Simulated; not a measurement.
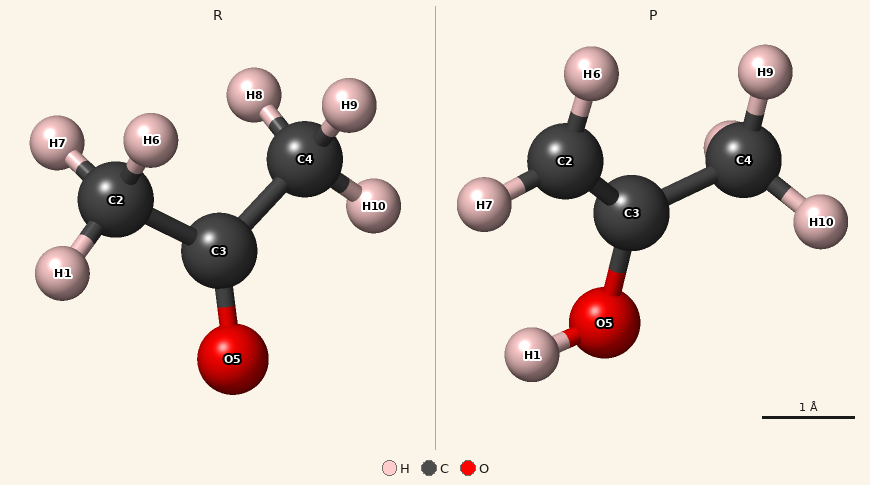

Reactant (R) and product (P) of one elementary step of C$_{3}$H$_{6}$O. Style: ball-and-stick. Shown at a tilt.

Stationary points at PBE0-D4/def2-TZVP, single-point energies with PBE0-D4, BHLYP-D4, CAM-B3LYP-D4 (def2-TZVPP where no basis is named). The energies are electronic, without zero-point or thermal terms, and both ends are the minima reached downhill from the saddle, with any fragments still in contact.

R:
```xyz
10

H     0.6285    1.8704   -0.9693
C     0.7090    1.0428   -0.2671
C    -0.4408    0.0885   -0.4570
C    -0.4988   -1.0848    0.4857
O    -1.2692    0.2544   -1.3171
H     0.7232    1.4235    0.7580
H     1.6572    0.5196   -0.4222
H     0.4319   -1.6573    0.4385
H    -0.5994   -0.7314    1.5162
H    -1.3416   -1.7258    0.2342
```

P:
```xyz
10

H    -0.0776    0.8163   -2.0185
C     0.8179    1.0558    0.2188
C     0.0005    0.1158   -0.2506
C    -0.5447   -1.0183    0.5412
O    -0.4466    0.0720   -1.5329
H     1.1389    1.0366    1.2501
H     1.1841    1.8611   -0.4089
H    -0.2466   -1.9691    0.0916
H    -0.1884   -0.9829    1.5691
H    -1.6375   -0.9874    0.5400
```

### Predict the saddle point between them and the barrier.

From R over the saddle to P, a bond forms: H1–O5 (2.52 → 1.27 → 0.96 Å). A bond breaks: H1–C2 (1.09 → 1.48 → 2.42 Å). The saddle has one imaginary mode, 2104i cm⁻¹. With PBE0-D4 the barrier is 2.82 eV from R and 2.34 eV from P, and P lies 0.48 eV above R.

```csv
level,barrier from R (eV),barrier from P (eV),P less R (eV)
PBE0-D4,2.82,2.34,0.48
BHLYP-D4,3.18,2.68,0.50
CAM-B3LYP-D4,2.96,2.46,0.49
```

Saddle geometry:

```xyz
10

H    -0.0783    1.3829   -1.1955
C     0.7814    1.0902   -0.0279
C    -0.1592    0.0688   -0.3060
C    -0.5717   -1.0943    0.5125
O    -0.7062    0.3052   -1.4388
H     1.0719    1.3474    0.9858
H     1.6193    1.0648   -0.7264
H     0.2081   -1.8599    0.4629
H    -0.6475   -0.7925    1.5594
H    -1.5179   -1.5127    0.1739
```

The saddle point in the same view, with dashed sticks for the bonds that form or break:

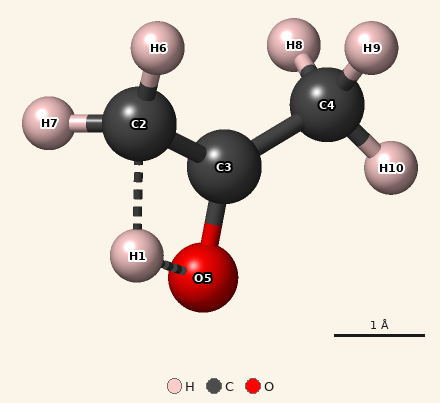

Wall-clock times with 10 atoms in the input: BHLYP-D4/def2-TZVPP (3 runs), 1.1 s each; PBE0-D4/def2-TZVPP (3 runs), 1.2 s each; CAM-B3LYP-D4/def2-TZVPP (3 runs), 1.2 to 1.3 s each; PBE0-D4/def2-TZVP vibrational analysis (3 runs), 51 to 52 s each. They ran on 4 threads (processor not recorded). The times give a sense of scale, and aren't a controlled comparison. The program was a development build.
